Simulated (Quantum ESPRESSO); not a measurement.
# ZnH2 (invented, CdI2 type): deformation potentials from strained cells

What does a small strain do to the gap and valleys of ZnH2 (invented, CdI2 type)? The cell was relaxed beforehand at this level; its volume lies 35.0 % under that of the starting entry.

Main program and level: Quantum ESPRESSO 7.5; DFT PBEsol, scalar-relativistic, plane waves, GBRV ultrasoft pseudopotentials.

## Step 1: The structure

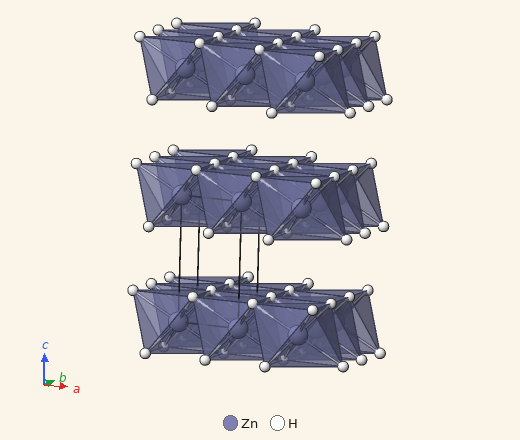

The starting structure, seen slightly off an axis (zinc blue, hydrogen white). 2×2×2 cells are drawn. Some periodic images of atoms are drawn too.

## Step 2: Ground state

The self-consistent density of the unstrained cell, on which its band runs build.

Input file scf.in:

```
 &control
    calculation='scf',
    prefix='x',
    outdir='./tmp',
    pseudo_dir='./pseudo',
    tprnfor=.true.,
    tstress=.true.,
 /
 &system
    ibrav=0,
    nat=3,
    ntyp=2,
    ecutwfc=45.0,
    ecutrho=270.0,
    occupations='fixed',
    nbnd=13,
 /
 &electrons
    conv_thr=1.0d-12,
    mixing_beta=0.7,
    electron_maxstep=100,
 /
ATOMIC_SPECIES
 Zn     65.3800  Zn.upf
 H       1.0080  H.upf
CELL_PARAMETERS angstrom
     2.738822205    0.000000000    0.000000000
    -1.369411103    2.371889606    0.000000000
     0.000000000    0.000000000    4.262202540
ATOMIC_POSITIONS crystal
 Zn     0.000000000   0.000000000   0.000000000
 H      0.333333333   0.666666667   0.231082418
 H      0.666666667   0.333333333   0.768917582
K_POINTS automatic
 9 9 6 0 0 0
```

On the command line:

```sh
OMP_NUM_THREADS=1 mpirun -n 4 pw.x -nk 4 -in scf.in > scf.out
```

Output:

```text
Program PWSCF v.7.5

     This program is part of the open-source Quantum ESPRESSO suite
     for quantum simulation of materials; please cite
         "P. Giannozzi et al., J. Phys.:Condens. Matter 21 395502 (2009);
         "P. Giannozzi et al., J. Phys.:Condens. Matter 29 465901 (2017);
         "P. Giannozzi et al., J. Chem. Phys. 152 154105 (2020);
     in publications or presentations arising from this work. More details at

     Message from routine setup:
[...]
Total force =     0.000029     Total SCF correction =     0.000000

     Computing stress (Cartesian axis) and pressure

          total   stress  (Ry/bohr**3)                   (kbar)     P=       -3.56
  -0.00002525  -0.00000000   0.00000000           -3.71       -0.00        0.00
  -0.00000000  -0.00002525  -0.00000000           -0.00       -3.71       -0.00
   0.00000000   0.00000000  -0.00002220            0.00        0.00       -3.27

     Writing all to output data dir ./tmp/x.save/ :
     XML data file, charge density, pseudopotentials, collected wavefunctions

   JOB DONE.
[key lines of the parts left out:]
!    total energy              =    -463.48188962 Ry
convergence has been achieved in  11 iterations
```

It took 5.7 s on 4 MPI ranks of Intel Xeon Platinum 8375C at 2.90GHz (Ice Lake), shared host; peak memory 0.08 GiB.

This step gave:

| Quantity | Value |
| --- | --- |
| free energy | -6305.9924 eV |
| energy per atom | -2101.9975 eV |
| volume per atom | 9.229 Å³ |
| pressure | -0.3563 GPa |
| gap on the ground-state mesh | 1.725 eV |

At this level the gap is 1.72 eV on the k-mesh of the self-consistent run, which can miss the band edges.

## Step 3: Curvature at the band edges

Central differences along 13 directions give the curvature at each extremum. Two step lengths are used, which the caption names.

Input file bands.in:

```
 &control
  verbosity = 'high'
    calculation='bands',
    prefix='x',
    outdir='./tmp',
    pseudo_dir='./pseudo',
 /
 &system
  nbnd = 20
    ibrav=0,
    nat=3,
    ntyp=2,
    ecutwfc=45.0,
    ecutrho=270.0,
    occupations='fixed',
 /
 &electrons
  diago_full_acc = .true.
  diago_thr_init = 1.0d-9
    conv_thr=1.0d-12,
    mixing_beta=0.7,
    electron_maxstep=100,
 /
ATOMIC_SPECIES
 Zn     65.3800  Zn.upf
 H       1.0080  H.upf
CELL_PARAMETERS angstrom
     2.738822205    0.000000000    0.000000000
    -1.369411103    2.371889606    0.000000000
     0.000000000    0.000000000    4.262202540
ATOMIC_POSITIONS crystal
 Zn     0.000000000   0.000000000   0.000000000
 H      0.333333333   0.666666667   0.231082418
 H      0.666666667   0.333333333   0.768917582
K_POINTS crystal
 159
   0.333333333  0.333333333  0.000000000 1
   0.350769217  0.324615391  0.000000000 1
   0.333333333  0.348433252  0.000000000 1
   0.333333333  0.333333333  0.027134024 1
   0.345662365  0.337846072  0.000000000 1
   0.345662365  0.316491563  0.000000000 1
   0.345662365  0.327168818  0.019186652 1
   0.345662365  0.327168818 -0.019186652 1
      [... 151 more points cut here ...]
```

On the command line:

```sh
OMP_NUM_THREADS=1 mpirun -n 4 pw.x -nk 4 -in bands.in > bands.out
```

Output:

```text
[banner, memory and clock lines left out]
Program PWSCF v.7.5

     Atomic positions and unit cell read from directory:
     ./tmp/x.save/

     Message from routine setup:
     using ibrav=0 with symmetry is DISCOURAGED, use correct ibrav instead

     G-vector sticks info

     bravais-lattice index     =            0
     lattice parameter (alat)  =       5.1756  a.u.
     unit-cell volume          =     186.8482 (a.u.)^3
     number of atoms/cell      =            3
     number of atomic types    =            2
     number of electrons       =        22.00
[...]
18.0595  19.9364  31.7781  32.4258

          k = 0.3333 0.5948 0.0000 (   954 PWs)   bands (ev):

[...]
18.0365  19.9408  31.7257  32.4881

          k = 0.3333 0.5774 0.0174 (   954 PWs)   bands (ev):

[...]
17.8799  19.9354  32.1675  32.1675

     [... levels at further points cut ...]
          k = 0.2549 0.3865-0.0201 (   952 PWs)   bands (ev):

  -119.3538 -73.6869 -73.6827 -73.6785  -1.6190  -1.3241  -0.9165  -0.6049
    -0.4435   0.8430   5.8011   9.9214  11.4923  13.2429  16.3928  17.8547
    21.2110  22.8329  27.3264  30.5824

     XML data file, pseudopotentials, collected wavefunctions
```

Run time: 5.5 s. Hardware: 4 MPI ranks; peak memory 0.09 GiB.

Numbers from this step:

| Quantity | Value |
| --- | --- |
| gap | 1.686 eV |
| least direct gap at the extrema | 3.163 eV |

Principal masses from central differences at 0.008 and 0.03 1/Å; none where several bands meet, where no mass tensor could be fitted or where the gap at the point is too small for a parabola; 0.04 and 0.08 1/Å away from Γ, extrapolated to zero step, since the plane-wave count jumps with k. Band extrema:

```
      band           point      k1      k2      k3  valleys in the zone  degeneracy  E - E_VBM (eV)  direct gap there (eV)  m1 (m_e)  m2 (m_e)  m3 (m_e)  DOS mass of one valley (m_e)  conductivity mass (m_e)  non-parabolicity (1/eV)
conduction               K  0.3333  0.3333       0                    2           1           1.686                  3.374     0.214     0.214      1.54                         0.414                    0.301                        -
conduction  (0,0.44,-0.42)       0  0.4405  -0.418                    6           1           2.258                  3.163     0.132     0.758      1.11                         0.481                    0.306                        -
   valence        Γ-K 0.70  0.2348  0.2348       0                    6           1               0                  3.985      0.32     0.569      1.14                         0.593                    0.521                        -
```

The refined gap is 1.686 eV, 39 meV under the value on the ground-state mesh, which misses an extremum.

## Step 4: Ground state of the strained cell: uniform, +1 %

Uniform scaling of the cell gives the volume potentials and the stiffness against it.

The cell differs from the one that the last finished run ended in (a 2.739 → 2.766 Å, b 2.739 → 2.766 Å, c 4.262 → 4.305 Å).

Input file relax.in:

```
 &control
    calculation='relax',
    prefix='x',
    outdir='./tmp',
    pseudo_dir='./pseudo',
    tprnfor=.true.,
    tstress=.true.,
    forc_conv_thr=1.5d-04,
    etot_conv_thr=1.0d-06,
    nstep=40,
 /
 &system
    ibrav=0,
    nat=3,
    ntyp=2,
    ecutwfc=45.0,
    ecutrho=270.0,
    occupations='fixed',
    nbnd=13,
 /
 &electrons
    conv_thr=1.0d-10,
    mixing_beta=0.7,
    electron_maxstep=100,
 /
 &ions
 /
ATOMIC_SPECIES
 Zn     65.3800  Zn.upf
 H       1.0080  H.upf
CELL_PARAMETERS angstrom
     2.766210427    0.000000000    0.000000000
    -1.383105214    2.395608502    0.000000000
     0.000000000    0.000000000    4.304824565
ATOMIC_POSITIONS crystal
 Zn     0.000000000   0.000000000   0.000000000
 H      0.333333333   0.666666667   0.231082418
 H      0.666666667   0.333333333   0.768917582
K_POINTS automatic
 9 9 4 0 0 0
```

On the command line:

```sh
OMP_NUM_THREADS=1 mpirun -n 4 pw.x -nk 4 -in relax.in > relax.out
```

Output:

```text
[banner, memory and clock lines left out]
Program PWSCF v.7.5

     Message from routine setup:
     using ibrav=0 with symmetry is DISCOURAGED, use correct ibrav instead

     G-vector sticks info

     bravais-lattice index     =            0
     lattice parameter (alat)  =       5.2274  a.u.
     unit-cell volume          =     192.5099 (a.u.)^3
     number of atoms/cell      =            3
     number of atomic types    =            2
     number of electrons       =        22.00
[...]
bfgs converged in   7 scf cycles and   6 bfgs steps
     (criteria: energy <  1.0E-06 Ry, force <  1.5E-04 Ry/Bohr)

     End of BFGS Geometry Optimization

     Final energy             =    -463.4816590932 Ry

     File ./tmp/x.bfgs deleted, as requested
Begin final coordinates

ATOMIC_POSITIONS (crystal)
[...]
H                0.3333333330        0.6666666670        0.2258252147
H                0.6666666670        0.3333333330        0.7741747853
End final coordinates

     XML data file, charge density, pseudopotentials, collected wavefunctions
[key lines of the parts left out:]
!    total energy              =    -463.48165909 Ry
convergence has been achieved in   7 iterations
```

The job ended after 17 s (4 MPI ranks; peak memory 0.15 GiB; 66 s of CPU time).

Step by step:

```
step  energy less that of the first step (eV)  largest force (eV/Å)
   1                                   0.0000                0.1050
   2                                  -0.0004                0.0951
   3                                  -0.0009                0.0841
   4                                  -0.0014                0.0677
   5                                  -0.0020                0.0428
   6                                  -0.0024                0.0054
   7                                  -0.0024                0.0000
```

The atoms that moved most (Å):

```
atom     dx     dy      dz  length
  H3  0.000  0.000   0.023   0.023
  H2  0.000  0.000  -0.023   0.023
```

The relaxed structure:

```cif
data_structure
_symmetry_space_group_name_H-M 'P 1'
_symmetry_Int_Tables_number 1
_cell_length_a 2.7662
_cell_length_b 2.7662
_cell_length_c 4.3048
_cell_angle_alpha 90.000
_cell_angle_beta 90.000
_cell_angle_gamma 120.000
_cell_volume 28.53
loop_
_atom_site_label
_atom_site_type_symbol
_atom_site_fract_x
_atom_site_fract_y
_atom_site_fract_z
_atom_site_occupancy
Zn1 Zn 0.00000 0.00000 0.00000 1
H2 H 0.33333 0.66667 0.22583 1
H3 H 0.66667 0.33333 0.77417 1
```

A gap read on the k-mesh alone can miss the band edges.

The relaxation ends 0.8 meV an atom lower, with a largest force of 2.1e-5 eV/Å.

## Step 5: Strained cell: uniform, +1 %

The levels at the band extrema in this cell.

Input file bands.in:

```
 &control
  verbosity = 'high'
    calculation='bands',
    prefix='x',
    outdir='./tmp',
    pseudo_dir='./pseudo',
 /
 &system
  nbnd = 17
    ibrav=0,
    nat=3,
    ntyp=2,
    ecutwfc=45.0,
    ecutrho=270.0,
    occupations='fixed',
 /
 &electrons
  diago_full_acc = .true.
  diago_thr_init = 1.0d-9
    conv_thr=1.0d-10,
    mixing_beta=0.7,
    electron_maxstep=100,
 /
 ATOMIC_SPECIES
 Zn     65.3800  Zn.upf
 H       1.0080  H.upf
CELL_PARAMETERS angstrom
     2.766210427    0.000000000    0.000000000
    -1.383105214    2.395608502    0.000000000
     0.000000000    0.000000000    4.304824565
ATOMIC_POSITIONS crystal
 Zn     0.000000000   0.000000000   0.000000000
 H      0.333333333   0.666666667   0.225825215
 H      0.666666667   0.333333333   0.774174785
K_POINTS crystal
 7
   0.333333333  0.333333333  0.000000000 1
  -0.440545951  0.440545951  0.418046815 1
   0.000000000 -0.440545951  0.418046815 1
  -0.440545951  0.000000000 -0.418046815 1
  -0.469560281  0.234780141  0.000000000 1
  -0.234780141 -0.234780141  0.000000000 1
  -0.234780141  0.469560281  0.000000000 1
```

On the command line:

```sh
OMP_NUM_THREADS=1 mpirun -n 4 pw.x -nk 4 -in bands.in > bands.out
```

Output:

```text
[banner, memory and clock lines left out]
Program PWSCF v.7.5

     Atomic positions and unit cell read from directory:
     ./tmp/x.save/

     Message from routine setup:
     using ibrav=0 with symmetry is DISCOURAGED, use correct ibrav instead

     G-vector sticks info

     bravais-lattice index     =            0
     lattice parameter (alat)  =       5.2274  a.u.
     unit-cell volume          =     192.5099 (a.u.)^3
     number of atoms/cell      =            3
     number of atomic types    =            2
     number of electrons       =        22.00
[...]
k =-0.4405 0.2543 0.2686 (   980 PWs)   bands (ev):

  -119.6528 -73.9865 -73.9852 -73.9737  -2.2851  -1.4268  -0.8103  -0.7219
[...]
21.2251

          k = 0.0000-0.5087 0.2686 (   980 PWs)   bands (ev):

[...]
21.2251

          k =-0.4405-0.2543-0.2686 (   980 PWs)   bands (ev):

[...]
21.2251

     [... levels at further points cut ...]
          k =-0.2348 0.4067 0.0000 (   978 PWs)   bands (ev):

  -119.6528 -73.9852 -73.9834 -73.9764  -1.8313  -1.6290  -1.1876  -0.9115
    -0.7421   0.6366   5.4707   9.3539  10.9970  13.0196  15.9647  17.0369
    20.7614

     XML data file, pseudopotentials, collected wavefunctions
```

Elapsed: 2.1 s, on 4 MPI ranks; peak memory 0.15 GiB; 7.5 s of CPU time.

From the highest filled level of the list; bands 1 to 11 are filled. Levels at the listed points:

```
     k1       k2      k3  band 9 (eV)  band 10 (eV)  band 11 (eV)  band 12 (eV)  band 13 (eV)  band 14 (eV)
 0.3333   0.3333       0       -6.228        -1.672        -1.672         1.623         7.529         7.529
-0.4405   0.4405   0.418       -5.946        -4.691       -0.8968         2.306         4.255         11.12
      0  -0.4405   0.418       -5.946        -4.691       -0.8968         2.306         4.255         11.12
-0.4405        0  -0.418       -5.946        -4.691       -0.8968         2.306         4.255         11.12
-0.4696   0.2348       0       -6.213        -4.834             0         3.883         5.526         7.549
-0.2348  -0.2348       0       -6.213        -4.834             0         3.883         5.526         7.549
-0.2348   0.4696       0       -6.213        -4.834             0         3.883         5.526         7.549
```

## Step 6: Ground state of the strained cell: uniform, -1 %

The same strain reversed: the difference of the two runs gives the linear term.

The cell differs from the one that the last finished run ended in (a 2.766 → 2.711 Å, b 2.766 → 2.711 Å, c 4.305 → 4.220 Å).

relax.in, as its differences from that of step 4:

```diff
@@ -31,5 +31,5 @@
 CELL_PARAMETERS angstrom
-     2.766210427    0.000000000    0.000000000
-    -1.383105214    2.395608502    0.000000000
-     0.000000000    0.000000000    4.304824565
+     2.711433983    0.000000000    0.000000000
+    -1.355716992    2.348170710    0.000000000
+     0.000000000    0.000000000    4.219580515
 ATOMIC_POSITIONS crystal
```

On the command line:

```sh
OMP_NUM_THREADS=1 mpirun -n 4 pw.x -nk 4 -in relax.in > relax.out
```

Output:

```text
[banner, memory and clock lines left out]
Program PWSCF v.7.5

     Message from routine setup:
     using ibrav=0 with symmetry is DISCOURAGED, use correct ibrav instead

     G-vector sticks info

     bravais-lattice index     =            0
     lattice parameter (alat)  =       5.1239  a.u.
     unit-cell volume          =     181.2987 (a.u.)^3
     number of atoms/cell      =            3
     number of atomic types    =            2
     number of electrons       =        22.00
[...]
bfgs converged in   7 scf cycles and   6 bfgs steps
     (criteria: energy <  1.0E-06 Ry, force <  1.5E-04 Ry/Bohr)

     End of BFGS Geometry Optimization

     Final energy             =    -463.4815510015 Ry

     File ./tmp/x.bfgs deleted, as requested
Begin final coordinates

ATOMIC_POSITIONS (crystal)
[...]
H                0.3333333330        0.6666666670        0.2363910340
H                0.6666666670        0.3333333330        0.7636089660
End final coordinates

     XML data file, charge density, pseudopotentials, collected wavefunctions
[key lines of the parts left out:]
!    total energy              =    -463.48155100 Ry
convergence has been achieved in   4 iterations
```

The job ended after 12 s (4 MPI ranks; peak memory 0.15 GiB; 47 s of CPU time).

The steps of the relaxation:

```
step  energy less that of the first step (eV)  largest force (eV/Å)
   1                                   0.0000                0.1121
   2                                  -0.0005                0.1004
   3                                  -0.0010                0.0876
   4                                  -0.0016                0.0685
   5                                  -0.0022                0.0400
   6                                  -0.0025                0.0003
   7                                  -0.0025                0.0000
```

The atoms that moved most (Å):

```
atom     dx     dy      dz  length
  H2  0.000  0.000   0.022   0.022
  H3  0.000  0.000  -0.022   0.022
```

The relaxed structure:

```cif
data_structure
_symmetry_space_group_name_H-M 'P 1'
_symmetry_Int_Tables_number 1
_cell_length_a 2.7114
_cell_length_b 2.7114
_cell_length_c 4.2196
_cell_angle_alpha 90.000
_cell_angle_beta 90.000
_cell_angle_gamma 120.000
_cell_volume 26.87
loop_
_atom_site_label
_atom_site_type_symbol
_atom_site_fract_x
_atom_site_fract_y
_atom_site_fract_z
_atom_site_occupancy
Zn1 Zn 0.00000 0.00000 0.00000 1
H2 H 0.33333 0.66667 0.23639 1
H3 H 0.66667 0.33333 0.76361 1
```

First to last step the energy falls by 0.003 eV; the largest move, 0.022 Å, is that of H2 and 1 other atom alike.

## Step 7: Strained cell: uniform, -1 %

bands.in, as its differences from that of step 5:

```diff
@@ -27,9 +27,9 @@
 CELL_PARAMETERS angstrom
-     2.766210427    0.000000000    0.000000000
-    -1.383105214    2.395608502    0.000000000
-     0.000000000    0.000000000    4.304824565
+     2.711433983    0.000000000    0.000000000
+    -1.355716992    2.348170710    0.000000000
+     0.000000000    0.000000000    4.219580515
 ATOMIC_POSITIONS crystal
  Zn     0.000000000   0.000000000   0.000000000
- H      0.333333333   0.666666667   0.225825215
- H      0.666666667   0.333333333   0.774174785
+ H      0.333333333   0.666666667   0.236391034
+ H      0.666666667   0.333333333   0.763608966
 K_POINTS crystal
```

On the command line:

```sh
OMP_NUM_THREADS=1 mpirun -n 4 pw.x -nk 4 -in bands.in > bands.out
```

Output:

```text
[banner, memory and clock lines left out]
Program PWSCF v.7.5

     Atomic positions and unit cell read from directory:
     ./tmp/x.save/

     Message from routine setup:
     using ibrav=0 with symmetry is DISCOURAGED, use correct ibrav instead

     G-vector sticks info

     bravais-lattice index     =            0
     lattice parameter (alat)  =       5.1239  a.u.
     unit-cell volume          =     181.2987 (a.u.)^3
     number of atoms/cell      =            3
     number of atomic types    =            2
     number of electrons       =        22.00
[...]
k =-0.4405 0.2543 0.2686 (   916 PWs)   bands (ev):

  -119.0432 -73.3832 -73.3684 -73.3664  -1.7779  -0.8991  -0.1870  -0.0955
[...]
22.3786

          k = 0.0000-0.5087 0.2686 (   916 PWs)   bands (ev):

[...]
22.3786

          k =-0.4405-0.2543-0.2686 (   916 PWs)   bands (ev):

[...]
22.3786

     [... levels at further points cut ...]
          k =-0.2348 0.4067 0.0000 (   927 PWs)   bands (ev):

  -119.0433 -73.3792 -73.3700 -73.3686  -1.2890  -1.0911  -0.6252  -0.3069
    -0.1334   1.2623   6.2301  10.3172  11.8183  13.5819  16.9801  18.0928
    21.6930

     XML data file, pseudopotentials, collected wavefunctions
```

It took 2 s on 4 MPI ranks; peak memory 0.15 GiB; 7.1 s of CPU time.

From the highest filled level of the list; bands 1 to 11 are filled. Levels at the listed points:

```
     k1       k2      k3  band 9 (eV)  band 10 (eV)  band 11 (eV)  band 12 (eV)  band 13 (eV)  band 14 (eV)
 0.3333   0.3333       0       -6.366        -1.707        -1.707         1.747         7.545         7.545
-0.4405   0.4405   0.418        -6.05        -4.831       -0.9183          2.21         4.126         11.57
      0  -0.4405   0.418        -6.05        -4.831       -0.9183          2.21         4.126         11.57
-0.4405        0  -0.418        -6.05        -4.831       -0.9183          2.21         4.126         11.57
-0.4696   0.2348       0       -6.364        -4.968             0         4.087         5.588         7.352
-0.2348  -0.2348       0       -6.364        -4.968             0         4.087         5.588         7.352
-0.2348   0.4696       0       -6.364        -4.968             0         4.087         5.588         7.352
```

(Continued in part 2 of 3.)

[Launcher and loader lines and one remark on files are left out of these logs.]

[Logs are printed without paths, hosts, clocks, repeated set-up lines and the standing remarks that a program may print on its own settings, such as how far it seeks lower states.]

[Hosts, paths, dates, database ids (printed as entryN), source tags and the programs' standing remarks are cut or masked in the printed files.]
